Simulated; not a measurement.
**SiCl3O (charge +1): single-point calculation**

- system: SiCl3O, charge +1
- method: PBE/def2-SVP, RKS

The geometry was optimised with PBE0/def2-SVP.

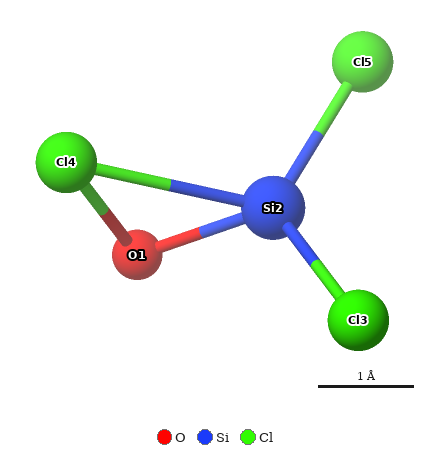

The structure (ball-and-stick view, seen at a tilt; atoms are numbered from 1 in the order of the input). Bond lengths as drawn: Cl–O 1.76 Å, Cl–Si 1.96 to 2.30 Å and O–Si 1.66 Å.

**Results in brief**

```tsv
quantity	value
outcome	converged
total energy	−1743.677437 hartree
basis functions	86
SCF solution under orbital rotations	stable
hardware	1 thread of Arm Neoverse V1, 24 GiB of memory available, shared host
wall time	2.1 s
peak memory	0.11 GiB
```

**The input**
```yaml
crystal:
  periodic: [false, false, false]
  atoms:
    - {symbol: O, position_ang: [0.520467, -1.268977, 0.464896]}
    - {symbol: Si, position_ang: [0.050299, 0.298917, 0.182158]}
    - {symbol: Cl, position_ang: [-1.611269, 0.951886, 1.000100]}
    - {symbol: Cl, position_ang: [-0.252967, -1.603234, -1.080572]}
    - {symbol: Cl, position_ang: [1.343370, 1.547808, -0.608082]}
basis:
  gaussian:
    orbitals: def2-SVP
total_charge: 1
hamiltonian:
  xc: pbe
```

Run as:
```bash
dft run in.yaml --threads 1 --pin off --max-ram 3480MiB --events-out events.jsonl --progress --plain --runs-dir runs
```

**What the program printed**
```
Functional definition: PBE
  name "PBE"
  parameter kappa = 0.804
  parameter beta = 0.06672455060314922
  exchange = pbe_x(kappa = kappa, mu = beta*pi^2/3)
  correlation = pbe_c(beta = beta)
924 factors; their error is unknown
mean field evaluation 1: about -47437.7028 eV, gradient 7.3e1 eV
mean field evaluation 2: about -47308.5447 eV, gradient 1.8e2 eV
mean field evaluation 4: about -47446.8218 eV, gradient 2.1e1 eV
mean field evaluation 8: about -47447.9500 eV, gradient 2.1e-1 eV
mean field evaluation 16: about -47447.8802 eV, gradient 7.2e-5 eV
mean field -47447.88019869 eV, -1743.6774359735 hartree, gradient 7.2e-5 eV, S^2 0.000000; 0 other end points of the search recorded, 0 dependent functions left out
reference -47447.88022355 eV, -1743.6774368871 hartree; 36, 36 occupied and 50, 50 virtual orbitals, 924 factors
Total energy: -47447.88022355 eV, -1743.6774368871 hartree
```
